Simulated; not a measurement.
**Scatterers in a linear Li chain**

Wanted: T(E), conductance and thermopower of the chain with each of a few defects.

Method: DFT PBE, plane waves, PAW; relaxation of a chain's period, in the first sound run; inputs show where later runs differ.

## 1. The starting structure

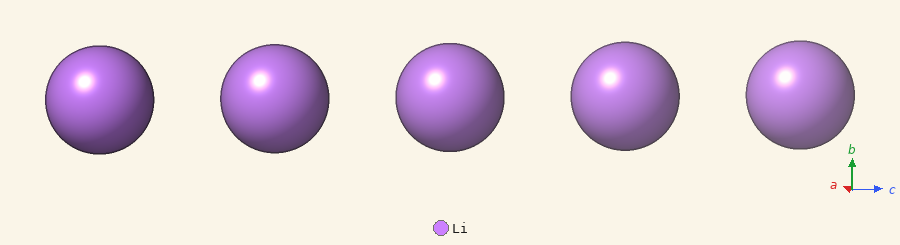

The starting structure, seen from the side, with the c axis across the page (lithium purple). 1×1×4 cells are drawn. Some periodic images of atoms are drawn too.

The cell holds 1 atom: 1 Li. Cell: a = 7.500 Å, b = 7.500 Å, c = 2.381 Å, α = 90.0°, β = 90.0°, γ = 90.0°. Vacuum lies along a and b. The structure's axis is c.

## 2. The relaxed wire

Band widths follow the bond lengths, so the chain is relaxed first. The atoms and the third cell vector are free; the box across stays fixed as vacuum. Moments are seeded so that a magnetic state can form if it lies lower. A Fermi-Dirac smearing is set since the result may be a metal. The pressure printed is a third of the stress's trace over the whole box, vacuum included; only the stress along the axis is relaxed.

The input, input.yaml:

```yaml
crystal:
  lattice:
    - [7.5, 0.0, 0.0]
    - [0.0, 7.5, 0.0]
    - [0.0, 0.0, 2.3808]
  atoms:
    - { symbol: Li, position: [0.5, 0.5, 0.0], spin: 0.5 }
magnetization:
  spin_polarized: true
kpoints:
  mp_grid: { grid: [1, 1, 34] }
scf:
  occupations: { method: fermi_dirac, width: 0.05 }
hamiltonian:
  xc: pbe
relax:
  cell: { fix: [a, b, alpha, beta, gamma] }
  max_steps: 60
```

The run is started by

```bash
$ dft run input.yaml --threads 4 --pin off --max-ram 8192MiB --backend cpu --events-out ev --progress --plain --runs-dir out
```

Numbers of over 12 decimals in the logs are rounded to 6 here.

Log:

```text
Engine: dft, aarch64-unknown-linux-gnu
Pseudopotentials: kind: paw
Pseudopotential: Li, paw, valence charge 3, recommended cutoff 420 eV (normal), Li.paw
Functional definition: PBE
  parameter kappa = 0.804
  parameter beta = 0.066725
  exchange = pbe_x(kappa = kappa, mu = beta*pi^2/3)
  correlation = pbe_c(beta = beta)
Crystal: 1 atoms, lattice volume = 133.920 Å³
Basis set: ecut = 420 eV, 2599 PW (Γ), exchange–correlation on 108×108×32 points (8 copies of the dense FFT grid, shifted against one another)
Bands: 6, of which v1, the nominal top of the filled ones, is band 2 counted from 1 (1 counted from 0)
Symmetry: 16 space group operations
Space group: P4/mmm (ITA 123), of the structure as read, at distance tolerance 5.1e-5 Å
Magnetic group: BNS 123.339 (UNI 999), of the structure as read, at distance tolerance 5.1e-5 Å
k-points: 18 of 34
Non-local potential: Li, projectors of the file, l = 0: 3, l = 1: 2, l = 2: 1
PAW form: soft (Blöchl's): semilocal exchange-correlation on the pseudo side does not see the compensation charge
PAW one-centre angular grid: Li, 110 points (default); XC on 64 Gauss nodes
Initial density: superposition of atomic densities (neutral atoms: chi_scale 0, normalization atom)
Starting moments: Σ|m| = 0.5 μB on 1 of 1 site
Initial wavefunctions: pseudopotential atomic-orbital guess
Functional: x = pbe(κ = 0.804, μ = 0.219515), c = pbe(β = 0.066725)
iter 1 solved again at ethr=1.64e-3 eV; its pass at ethr=3.10e-3 eV (dr2=4.91e-2 eV) is discarded
SCF iter   1: F=—  HF=-203.292667 eV  |F-HF|=—  |Δ(HF+E_count)|=         —  Δρ=1.91e-2 (↑1.89e-2 ↓1.91e-2)  dr2=4.96e-2  dr2_m=4.38e-1  M=0.089 μB ∫|m|=0.090 μB  β_m=0.30  ethr=1.64e-3  ⟨swp⟩=1.0  Hψ=2287  notcnv=0
preconditioner: auto → LDOS  [metal: Δε(μ)=0.102 eV  Ē_g=4.738 eV  σ=0.050 eV  W_gap=0.47  n_scr=8 (ndim 8)  ℏωp=3.2 eV  f_vac=0.288  D(μ)=0.53/eV (n_scr^D=4)]
spin=Collinear: LDOS preconditioning applied to the charge; magnetization (m = ρ↑ − ρ↓) channel mixes plain (no charge-response kernel on spin).
SCF iter   2: F=—  HF=-203.390845 eV  |F-HF|=—  |Δ(HF+E_count)|=   9.82e-2  Δρ=1.36e-2 (↑1.33e-2 ↓1.36e-2)  dr2=3.29e-2  dr2_m=2.19e-1  M=0.072 μB ∫|m|=0.073 μB  β_m=0.30  ethr=1.64e-3  ⟨swp⟩=1.6  Hψ=242  notcnv=0
SCF iter   3: F=—  HF=-203.435291 eV  |F-HF|=—  |Δ(HF+E_count)|=   4.44e-2  Δρ=9.50e-3 (↑9.47e-3 ↓9.50e-3)  dr2=6.12e-4  dr2_m=1.10e-1  M=0.055 μB ∫|m|=0.056 μB  β_m=0.30  ethr=1.10e-3  ⟨swp⟩=2.6  Hψ=400  notcnv=0
SCF iter   4: F=—  HF=-203.462635 eV  |F-HF|=—  |Δ(HF+E_count)|=   2.73e-2  Δρ=6.75e-3 (↑6.71e-3 ↓6.75e-3)  dr2=3.45e-4  dr2_m=5.54e-2  M=0.043 μB ∫|m|=0.044 μB  β_m=0.30  ethr=2.04e-5  ⟨swp⟩=2.0  Hψ=422  notcnv=0
SCF iter   5: F=—  HF=-203.478002 eV  |F-HF|=—  |Δ(HF+E_count)|=   1.54e-2  Δρ=4.78e-3 (↑4.76e-3 ↓4.78e-3)  dr2=5.74e-6  dr2_m=2.79e-2  M=0.032 μB ∫|m|=0.033 μB  β_m=0.30  ethr=1.15e-5  ⟨swp⟩=2.0  Hψ=432  notcnv=0
SCF iter   6: F=—  HF=-203.485010 eV  |F-HF|=—  |Δ(HF+E_count)|=   7.01e-3  Δρ=3.39e-3 (↑3.38e-3 ↓3.39e-3)  dr2=2.45e-6  dr2_m=1.41e-2  M=0.025 μB ∫|m|=0.026 μB  β_m=0.30  ethr=1.91e-7  ⟨swp⟩=2.0  Hψ=274  notcnv=0
SCF iter   7: F=—  HF=-203.488688 eV  |F-HF|=—  |Δ(HF+E_count)|=   3.68e-3  Δρ=2.41e-3 (↑2.41e-3 ↓2.41e-3)  dr2=3.24e-7  dr2_m=7.11e-3  M=0.019 μB ∫|m|=0.020 μB  β_m=0.30  ethr=8.16e-8  ⟨swp⟩=2.0  Hψ=383  notcnv=0
Mixer restart at iter 7: flushing history
spin-set hold released at iteration 7 (site moments contracting): the magnetisation degrees of freedom join the quasi-Newton model from the next iteration; the mixer history was flushed
SCF iter   8: F=—  HF=-203.490617 eV  |F-HF|=—  |Δ(HF+E_count)|=   1.93e-3  Δρ=1.71e-3 (↑1.71e-3 ↓1.71e-3)  dr2=1.23e-7  dr2_m=3.60e-3  M=0.015 μB ∫|m|=0.016 μB  β_m=0.65  ethr=1.08e-8  ⟨swp⟩=2.1  Hψ=276  notcnv=0
SCF iter   9: F=—  HF=-203.492852 eV  |F-HF|=—  |Δ(HF+E_count)|=   2.24e-3  Δρ=6.05e-5 (↑6.05e-5 ↓5.97e-5)  dr2=6.62e-9  dr2_m=4.43e-6  M=0.003 μB ∫|m|=0.004 μB  β_m=0.82  ethr=4.11e-9  ⟨swp⟩=3.0  Hψ=331  notcnv=0
SCF iter  10: F=—  HF=-203.492895 eV  |F-HF|=—  |Δ(HF+E_count)|=   4.27e-5  Δρ=2.87e-5 (↑2.87e-5 ↓2.80e-5)  dr2=4.14e-9  dr2_m=9.87e-7  M=0.002 μB ∫|m|=0.002 μB  β_m=0.91  ethr=2.21e-10  ⟨swp⟩=4.5  Hψ=512  notcnv=0
SCF iter  11: F=—  HF=-203.492904 eV  |F-HF|=—  |Δ(HF+E_count)|=   8.69e-6  Δρ=4.21e-6 (↑4.21e-6 ↓4.15e-6)  dr2=6.97e-11  dr2_m=2.14e-8  M=0.000 μB ∫|m|=0.000 μB  β_m=0.96  ethr=1.38e-10  ⟨swp⟩=4.2  Hψ=486  notcnv=0
SCF iter  12: F=—  HF=-203.492904 eV  |F-HF|=—  |Δ(HF+E_count)|=   1.93e-7  Δρ=1.18e-7 (↑1.18e-7 ↓1.14e-7)  dr2=9.73e-13  dr2_m=1.60e-11  M=-0.000 μB ∫|m|=0.000 μB  β_m=0.98  ethr=2.32e-12  ⟨swp⟩=3.5  Hψ=455  notcnv=0
SCF iter  13: F=-203.492904 eV  HF=-203.492904 eV  |F-HF|=8.87e-12  |Δ(HF+E_count)|=  3.21e-10  Δρ=2.02e-8 (↑2.02e-8 ↓2.01e-8)  dr2=2.59e-13  dr2_m=4.74e-13  M=-0.000 μB ∫|m|=0.000 μB  ethr=1.00e-12  ⟨swp⟩=2.1  Hψ=380  notcnv=0
WARN: the starting moments were not kept: the SCF closed with an absolute magnetisation of 8.6e-7 μB, where they sum to 0.5 μB in size (1 site). That is at most 0.1 of that sum. Measured as dr2_m measures the in/out step, that magnetisation stands 6.0e-14 eV from none, at or under the dr2_threshold of 1.0e-7 eV: it is no larger than a step whose dr2_m would equal this threshold. The system may hold no moment; this SC [...]
SCF 1 converged in 13 iterations: F = -203.492904 eV  dr2 = 2.59e-13
  greatest PAW one-centre occupation: 1.000 electrons in one spin orbital (limit 2), on the Li atom at site 0 (counted from 0), in its partial waves of l = 0
relax step   1: F+E_penalty+E_count = -203.49290404 eV  Δ(F+E_penalty+E_count) = +0.000e0 eV  max|allowed force component| = 0.000e0 eV/Å  Δτ_max = 0.0000 Å  P = +0.635 GPa  Ω = 133.920 Å³  fix = [a, b, alpha, beta, gamma]  reactions: a -0.333, b -0.333 GPa  (13 SCF iters, dr2 threshold 1.00e-7 eV, accepted)
Crystal: 1 atoms, lattice volume = 140.449 Å³
Basis set: ecut = 420 eV, 2745 PW (Γ), exchange–correlation on 108×108×32 points (8 copies of the dense FFT grid, shifted against one another)
Initial density: handed on by an earlier stage of this run
Starting moments: Σ|m| = 0.5 μB on 1 of 1 site; this step starts from the density that it was given
Initial wavefunctions: those handed on with the density
iter 1 solved again at ethr=1.34e-5 eV; its pass at ethr=3.10e-3 eV (dr2=4.02e-4 eV) is discarded
SCF iter   1: F=—  HF=-203.580473 eV  |F-HF|=—  |Δ(HF+E_count)|=         —  Δρ=8.17e-4 (↑7.93e-4 ↓8.17e-4)  dr2=4.02e-4  dr2_m=8.09e-4  M=-0.005 μB ∫|m|=0.006 μB  β_m=0.30  ethr=1.34e-5  ⟨swp⟩=1.1  Hψ=2230  notcnv=0
[...]
relax step   8: F+E_penalty+E_count = -203.72459523 eV  Δ(F+E_penalty+E_count) = -2.506e-5 eV  max|allowed force component| = 0.000e0 eV/Å  Δτ_max = 0.0000 Å  P = -0.207 GPa  Ω = 169.392 Å³  energy of the carried Pulay correction = -2.010e-5 eV  fix = [a, b, alpha, beta, gamma]  reactions: a -0.310, b -0.310 GPa  (7 SCF iters, accepted)
Basis set: ecut = 420 eV, 3323 PW (Γ), exchange–correlation on 108×108×48 points (8 copies of the dense FFT grid, shifted against one another)
Initial wavefunctions: pseudopotential atomic-orbital guess (no wavefunctions were taken with the density)
iter 1 solved again at ethr=1.13e-6 eV; its pass at ethr=3.10e-3 eV (dr2=3.39e-5 eV) is discarded
SCF iter   1: F=—  HF=-203.721513 eV  |F-HF|=—  |Δ(HF+E_count)|=         —  Δρ=1.36e-4 (↑1.36e-4 ↓1.36e-4)  dr2=2.62e-5  dr2_m=1.58e-13  M=-0.000 μB ∫|m|=0.000 μB  β_m=0.30  ethr=1.13e-6  ⟨swp⟩=2.7  Hψ=2404  notcnv=0
preconditioner: auto → none  [insulator: Δε(μ)=0.171 eV  Ē_g=3.901 eV  σ=0.050 eV  W_gap=0.69  n_scr=8 (ndim 8)  ℏωp=2.9 eV  f_vac=0.292  D(μ)=0.64/eV (n_scr^D=0)  ε∞_Penn≈1.5]
SCF iter   2: F=—  HF=-203.723460 eV  |F-HF|=—  |Δ(HF+E_count)|=   1.95e-3  Δρ=9.48e-5 (↑9.48e-5 ↓9.48e-5)  dr2=3.46e-6  dr2_m=1.18e-13  M=-0.000 μB ∫|m|=0.000 μB  β_m=0.38  ethr=8.73e-7  ⟨swp⟩=1.9  Hψ=320  notcnv=0
SCF iter   3: F=—  HF=-203.725370 eV  |F-HF|=—  |Δ(HF+E_count)|=   1.91e-3  Δρ=4.72e-5 (↑4.72e-5 ↓4.72e-5)  dr2=2.67e-6  dr2_m=7.16e-14  M=-0.000 μB ∫|m|=0.000 μB  β_m=0.69  ethr=1.15e-7  ⟨swp⟩=3.0  Hψ=406  notcnv=0
SCF iter   4: F=—  HF=-203.726276 eV  |F-HF|=—  |Δ(HF+E_count)|=   9.06e-4  Δρ=1.53e-5 (↑1.53e-5 ↓1.53e-5)  dr2=7.56e-7  dr2_m=2.44e-14  M=-0.000 μB ∫|m|=0.000 μB  β_m=0.82  ethr=8.91e-8  ⟨swp⟩=2.9  Hψ=388  notcnv=0
SCF iter   5: F=—  HF=-203.726429 eV  |F-HF|=—  |Δ(HF+E_count)|=   1.53e-4  Δρ=2.51e-6 (↑2.51e-6 ↓2.51e-6)  dr2=1.16e-8  dr2_m=3.47e-15  M=-0.000 μB ∫|m|=0.000 μB  β_m=0.91  ethr=2.52e-8  ⟨swp⟩=2.1  Hψ=332  notcnv=0
SCF iter   6: F=—  HF=-203.726435 eV  |F-HF|=—  |Δ(HF+E_count)|=   5.31e-6  Δρ=3.35e-7 (↑3.35e-7 ↓3.35e-7)  dr2=1.35e-9  dr2_m=1.03e-15  M=-0.000 μB ∫|m|=0.000 μB  β_m=0.95  ethr=3.87e-10  ⟨swp⟩=2.7  Hψ=276  notcnv=0
SCF iter   7: F=—  HF=-203.726435 eV  |F-HF|=—  |Δ(HF+E_count)|=   9.18e-8  Δρ=3.96e-8 (↑3.93e-8 ↓3.96e-8)  dr2=3.60e-11  dr2_m=1.38e-16  M=-0.000 μB ∫|m|=0.000 μB  β_m=0.95  ethr=4.51e-11  ⟨swp⟩=2.2  Hψ=260  notcnv=0
SCF iter   8: F=—  HF=-203.726506 eV  |F-HF|=—  |Δ(HF+E_count)|=   7.08e-5  Δρ=4.76e-7 (↑4.76e-7 ↓4.76e-7)  dr2=4.14e-9  dr2_m=4.30e-17  M=-0.000 μB ∫|m|=0.000 μB  β_m=0.95  ethr=1.00e-12  ⟨swp⟩=6.7  Hψ=624  notcnv=0
SCF iter   9: F=—  HF=-203.726506 eV  |F-HF|=—  |Δ(HF+E_count)|=  7.42e-11  Δρ=4.75e-7 (↑4.75e-7 ↓4.75e-7)  dr2=4.12e-9  dr2_m=3.95e-17  M=-0.000 μB ∫|m|=0.000 μB  β_m=0.76  ethr=1.20e-12  ⟨swp⟩=1.5  Hψ=234  notcnv=0
SCF iter  10: F=—  HF=-203.726506 eV  |F-HF|=—  |Δ(HF+E_count)|=   3.84e-9  Δρ=4.80e-7 (↑4.80e-7 ↓4.80e-7)  dr2=4.08e-9  dr2_m=1.38e-17  M=-0.000 μB ∫|m|=0.000 μB  β_m=0.88  ethr=1.20e-12  ⟨swp⟩=1.6  Hψ=236  notcnv=0
SCF iter  11: F=—  HF=-203.726506 eV  |F-HF|=—  |Δ(HF+E_count)|=   1.24e-8  Δρ=5.03e-7 (↑5.03e-7 ↓5.03e-7)  dr2=4.33e-9  dr2_m=7.78e-19  M=0.000 μB ∫|m|=0.000 μB  β_m=0.58  ethr=1.20e-12  ⟨swp⟩=1.7  Hψ=240  notcnv=0
SCF iter  12: F=—  HF=-203.726506 eV  |F-HF|=—  |Δ(HF+E_count)|=   2.29e-8  Δρ=4.56e-7 (↑4.56e-7 ↓4.56e-7)  dr2=3.66e-9  dr2_m=2.77e-17  M=-0.000 μB ∫|m|=0.000 μB  β_m=0.49  ethr=1.20e-12  ⟨swp⟩=1.7  Hψ=240  notcnv=0
SCF iter  13: F=—  HF=-203.726506 eV  |F-HF|=—  |Δ(HF+E_count)|=   3.93e-8  Δρ=3.55e-7 (↑3.55e-7 ↓3.55e-7)  dr2=2.23e-9  dr2_m=1.87e-16  M=-0.000 μB ∫|m|=0.000 μB  β_m=0.40  ethr=1.20e-12  ⟨swp⟩=2.7  Hψ=278  notcnv=0
SCF iter  14: F=—  HF=-203.726506 eV  |F-HF|=—  |Δ(HF+E_count)|=   5.74e-8  Δρ=3.41e-8 (↑3.33e-8 ↓3.41e-8)  dr2=1.46e-11  dr2_m=1.18e-15  M=-0.000 μB ∫|m|=0.000 μB  β_m=0.70  ethr=1.20e-12  ⟨swp⟩=2.6  Hψ=298  notcnv=0
SCF iter  15: F=-203.726506 eV  HF=-203.726506 eV  |F-HF|=9.38e-12  |Δ(HF+E_count)|=  3.67e-10  Δρ=8.78e-9 (↑8.77e-9 ↓8.78e-9)  dr2=4.52e-13  dr2_m=5.52e-16  M=-0.000 μB ∫|m|=0.000 μB  ethr=1.00e-12  ⟨swp⟩=4.2  Hψ=504  notcnv=0
the starting moments were not kept: the SCF closed with an absolute magnetisation of 8.3e-8 μB, where they sum to 0.5 μB in size (1 site). That is at most 0.1 of that sum. Measured as dr2_m measures the in/out step, that magnetisation stands 5.5e-16 eV from none, at or under the dr2_threshold of 1.0e-11 eV: it is no larger than a step whose dr2_m would equal this threshold.
SCF 9 converged in 15 iterations: F = -203.726506 eV  dr2 = 4.52e-13
relax step   9: F+E_penalty+E_count = -203.72650565 eV  Δ(F+E_penalty+E_count) = -1.910e-3 eV  max|allowed force component| = 0.000e0 eV/Å  Δτ_max = 0.0000 Å  P = -0.192 GPa  Ω = 169.392 Å³  fix = [a, b, alpha, beta, gamma]  reactions: a -0.307, b -0.307 GPa  stress off target by 3.83e-2 GPa on what of the cell is left free  SCF on the basis re-selected at this cell (its energy is not comparable with the rows above)  (15 SCF iters)
basis re-selected at this cell: Δ(F+E_penalty+E_count) = -1.910e-3 eV, ΔP = +0.015 GPa vs the last step (what re-selecting the basis moved, of the pressure what is left beyond the Pulay correction that the steps carried, after the strain that the cell walked since its last selection, with what the two solves' SCF thresholds leave and, on support functions, any second-order correction that the steps lacked; it is no measure of the basis error at this ecutwfc). The dense FFT grid was sized anew with the basis: this SCF ran on 54×54×24 points, the steps before it on 54×54×16, so part of this shift can come from that change (see relax.cell in the input reference). [rest of the remark cut]
SCF converged after 15 iterations
Magnetization: -0.0000 μB (1.5000 up, 1.5000 down)
Absolute magnetization: 0.0000 μB (∫|ρ↑−ρ↓|, with the PAW one-centre terms)
Spin contamination: 0.0000 ħ² per cell (⟨S²⟩ above its minimum at these occupations)
Per-site moments (μB) at R_I (Å): [(-2.885813577095269e-8, 1.242209)]
Free energy (F): -203.726506 eV
Harris-Foulkes:  -203.726506 eV  (|F-HF|=9.38e-12)
Internal energy: -203.720980 eV  (E = F + TS)
E sigma→0 (E₀):  -203.723743 eV
Entropy (-TS):   -0.005525 eV (-5.525 meV/atom)
Fermi energy:    -2.792256 eV
--- Per-component energies (eV) ---
  E_band       = -104.869584
  E_kinetic    = 19.477036
  E_local      = -208.974322  (includes V_loc(G=0)·N_el)
  E_nonlocal   = -33.299719
  E_hartree    = 70.704937
  E_xc         = -8.558177
  E_vxc        = -10.964644  (∫ρ·V_xc dr)
  E_paw        = -20.951907  (= ΣΔE_a)
  E_vpaw       = -12.517820  (= ΣTr[D̂ρ^β])
  E_aug_tail   = 0.000010  (compensation charges beyond the density's cutoff)
  E_ewald      = -22.118839
  E_smearing   = -0.005525  (= −TS)
  E_closure    = -0.000000  (closes the sum)
  Σ components = -203.726506   (vs F -203.726506, Δ=0.00e0)
--- Forces (eV/Å), atoms counted from 1 ---
  atom   1  Li     0.00000000     0.00000000     0.00000000
  max |Σ_I F_I| component: 3.16e-30 eV/Å
--- Stress (GPa, compression-positive) ---
       -0.306693       0.000000       0.000000
        0.000000      -0.306693       0.000000
        0.000000       0.000000       0.038293
  P = ⅓ Tr σ = -0.1917 GPa (-1.917 kbar)
--- Relaxed structure (8 steps of the walk, 8 accepted, 1 SCFs on fresh bases) ---
  F+E_penalty+E_count = -203.72650565 eV   max|allowed force component| = 0.000e0 eV/Å   (the final SCF, on the basis selected at the relaxed cell)
  cell:  # Å, volume = 169.3921 Å³
    - [7.5, 0.0, 0.0]
    - [0.0, 7.5, 0.0]
    - [0.0, 0.0, 3.011415]
  atoms:
    - { symbol: Li, position: [0.5, 0.5, 0.0] }
```

Wall time 7.4 s (4 threads of Arm Neoverse V2, shared host); peak memory 0.36 GiB.

Relaxation path:

```
step  energy less that of the first step (eV)  largest force component (eV/Å)  pressure (GPa)  volume (Å³)
   1                                   0.0000                          0.0000            0.64       133.92
   2                                  -0.0896                          0.0000            0.40       140.45
   3                                  -0.1525                          0.0000            0.21       146.94
   4                                  -0.1946                          0.0000            0.06       153.46
   5                                  -0.2201                          0.0000           -0.07       160.16
   6                                  -0.2309                          0.0000           -0.17       166.86
   7                                  -0.2317                          0.0000           -0.20       168.96
   8                                  -0.2317                          0.0000           -0.21       169.39
  9*                                  -0.2336                          0.0000           -0.19       169.39
```

Relaxation steps marked * repeat the geometry before them on a plane-wave basis chosen anew for their cell, so energy and pressure can jump there.

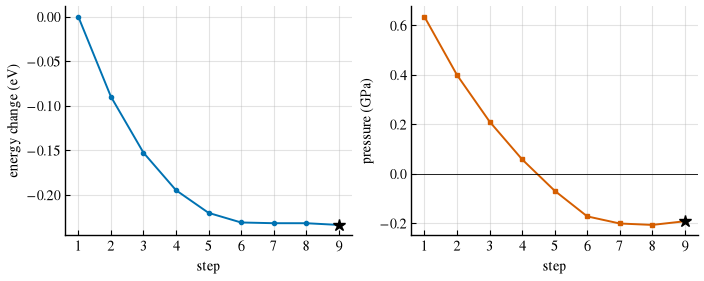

Energy and pressure along the relaxation. Stars mark steps on a basis chosen anew.

```csv
cell as run,before,after,change
c (Å),2.381,3.011,+26.5 %
```

Final coordinates:

```xyz
1
Lattice="7.5000 0.0000 0.0000 0.0000 7.5000 0.0000 0.0000 0.0000 3.0114" Properties=species:S:1:pos:R:3
Li    3.7500    3.7500    0.0000
```

Numbers from this step:

| Item | Value |
| --- | --- |
| energy at zero smearing | -203.7237 eV |
| cell length along the wire | 3.011 Å |

The cell's length comes to 3.011 Å with no moment. That is +26 % against the start, more than a small adjustment.

The cell grew by 26.5 % in its periodic edges.

[end of part 1 of 5]

[Logs are printed without paths, hosts, clocks, repeated set-up lines and the standing remarks that a program may print on its own settings, such as how far it seeks lower states.]

[Hosts, paths, dates, database ids (printed as entryN), source tags and the programs' standing remarks are cut or masked in the printed files.]
